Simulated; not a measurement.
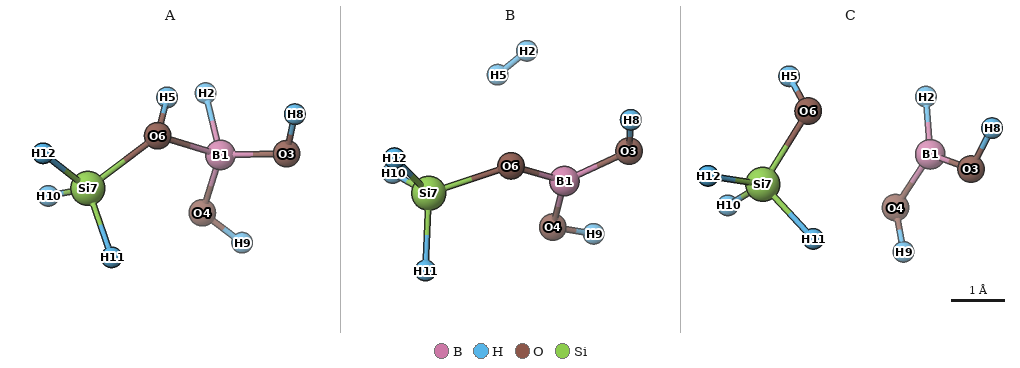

Three geometries of BSiH7O3: a saddle point and the two relaxed ends that it joins, in shuffled order. The picture is a ball-and-stick view, seen at a tilt. Sticks join atoms that are closer than about 1.2 times the sum of their covalent radii (a little more with hydrogen).

Stationary points at PBE0-D4/def2-TZVP, single-point energies with CCSD(T)/CBS, B3LYP-D4, PBE-QIDH, SPW92 (LDA), BLYP-D4, wB97M-V (def2-TZVPP where no basis is named). The energies are electronic, without zero-point or thermal terms, and both ends are the relaxed geometries reached downhill from the saddle, with any fragments still in contact. CCSD(T)/CBS stands for a frozen-core estimate: MP2 correlation extrapolated from def2-TZVPP and def2-QZVPP, CCSD(T) minus MP2 from the smaller set.

Identify the saddle point and describe the reaction.

Frame A is the saddle point. Counted by bonded pieces, C holds BH₃O₂ + SiH₄O and B holds H₂ + SiBH₅O₃. From C over the saddle to B, bonds form: B1–O6 (2.89 → 1.60 → 1.36 Å), H2–H5 (2.97 → 1.07 → 0.75 Å). Bonds break: B1–H2 (1.20 → 1.40 → 3.10 Å), H5–O6 (0.96 → 1.18 → 3.29 Å). The saddle has one imaginary mode, 1393i cm⁻¹. The end B keeps a soft imaginary mode of 21i cm⁻¹, so it isn't quite a minimum. With CCSD(T)/CBS the barrier is 1.47 eV from C and 2.50 eV from B, and B lies 1.03 eV below C.

```tsv
level	barrier from C (eV)	barrier from B (eV)	B less C (eV)
CCSD(T)/CBS	1.47	2.50	−1.03
B3LYP-D4	1.45	2.47	−1.01
PBE-QIDH	1.35	2.38	−1.03
SPW92 (LDA)	0.74	1.73	−0.99
BLYP-D4	1.39	2.38	−0.99
wB97M-V	1.41	2.41	−1.01
```

Against CCSD(T)/CBS, B3LYP-D4 comes closest on the barrier from C (−0.01 eV) and SPW92 (LDA) misses most (−0.72 eV).

Limits of the set-up: the start holds two separate molecules, 2.9 Å apart at their closest, whose relative position is a soft coordinate.

Time and hardware: 18 of the runs behind this (inputs of 12 atoms) took 0.5 to 60 s of wall time each (median 1.6 s), on 8 threads of Intel Xeon 6975P-C. Among them: BLYP-D4/def2-TZVPP (3 runs), 0.75 to 0.8 s each; B3LYP-D4/def2-TZVPP (3 runs), 0.95 to 1.2 s each; wB97M-V/def2-TZVPP (3 runs), 2.4 to 2.7 s each; PBE0-D4/def2-TZVP vibrational analysis (3 runs), 55 to 60 s each. Launch command: `dft run in.yaml --threads 8 --pin off --events-out ev --progress --plain --max-ram 19148MiB`. This isn't a like-for-like benchmark. The hosts were shared, so the times are rough. The program was a development build.
